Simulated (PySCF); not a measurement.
C₅H₁₂OSSi₂

Input

```
{"job": {"kind": "nmr", "xc": "PBE0", "basis": "pcSseg-1"}, "charge": 0, "multiplicity": 1}
C     -2.213741    -1.365587     0.498518
C     -1.457384    -0.063289     0.294812
C     -2.143719     1.107096     0.978497
S     -1.335392     0.257992    -1.515623
Si     0.455050     1.452949    -1.608822
O      0.830175     1.682395    -3.166640
C      1.727450     0.483866    -0.673642
C      2.471870    -0.224503    -0.031735
Si     3.621403    -1.318147     0.921006
H     -2.288911    -1.590160     1.560861
H     -3.216002    -1.288251     0.082891
H     -1.697956    -2.184280     0.002657
H     -0.431507    -0.169362     0.657541
H     -1.576047     2.024678     0.839545
H     -2.234146     0.913878     2.046230
H     -3.139614     1.249841     0.563903
H      0.270107     2.795881    -1.086049
H      0.660653     1.016293    -3.827564
H      4.102802    -2.362858     0.014822
H      4.727666    -0.498694     1.420206
H      2.858321    -1.902793     2.028113
```

Command:

```sh
OMP_NUM_THREADS=1 python probes_run.py task.json out
```

Geometry: GFN2-xTB.

Computed with PBE0/pcSseg-1, SCF density, gas phase, non-relativistic in PySCF.

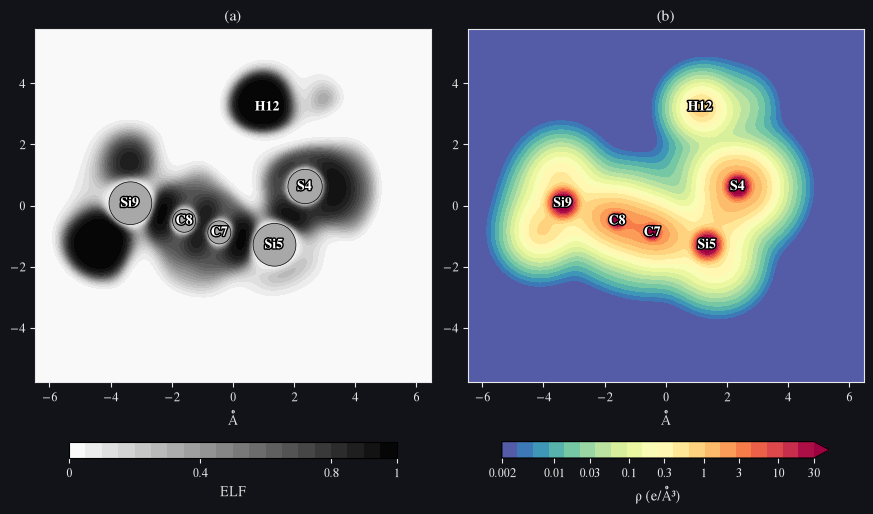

Figure 1. (a) electron localisation function; (b) electron density on the plane of atoms S4, Si5 and C7. Grey discs cover the atomic cores in the ELF map.

Question: What does the map show?

Answer:
- The section cuts through S, Si, C and H sites.
- C–C (1.21 Å): the density is about 2.8 e/Å³ at the midpoint; the ELF peaks at about 0.85 between the atoms (a short, multiple covalent bond).
- C–Si (1.85 Å): the density is about 0.92 e/Å³ at the midpoint; the ELF peaks at about 0.95 between the atoms, as expected for localised, covalent bonding.
- Si–S (2.15 Å): ρ at the midpoint is about 0.84 e/Å³; the ELF peaks at about 0.95 between the atoms (a covalent bond).
- The ELF also peaks beside S4, away from the bonds: lone-pair regions.

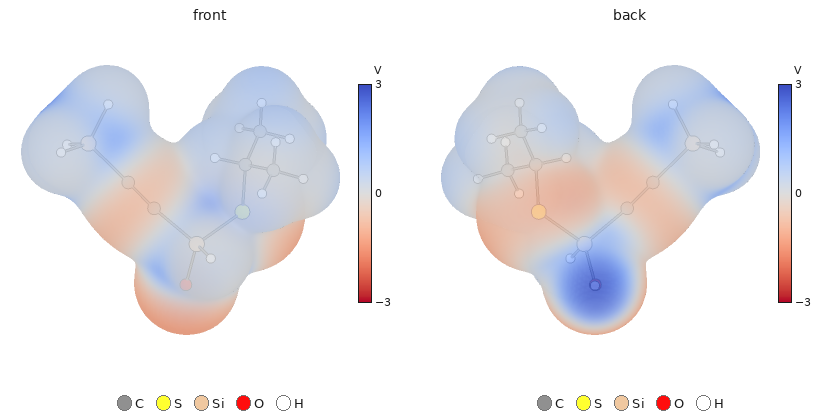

Figure 2. The electrostatic potential painted on the density surface at 0.002 e/bohr³, seen from the front and from behind; red is negative and blue positive.

Question: Where is the surface potential most negative and most positive?

Answer: The most negative region (about −1.3 V) lies over O6, the most positive (about +2.5 V) over H18. O6 is a likely acceptor of a hydrogen bond.

Question: How polar is the molecule by this calculation?

Answer: Its dipole moment is 2.06 D.

The PBE0/pcSseg-1 NMR shielding run behind this (21 atoms in its input) took 2 min on one thread of Arm Neoverse N1, with a peak memory of 1.1 GiB. The host was shared with other jobs.
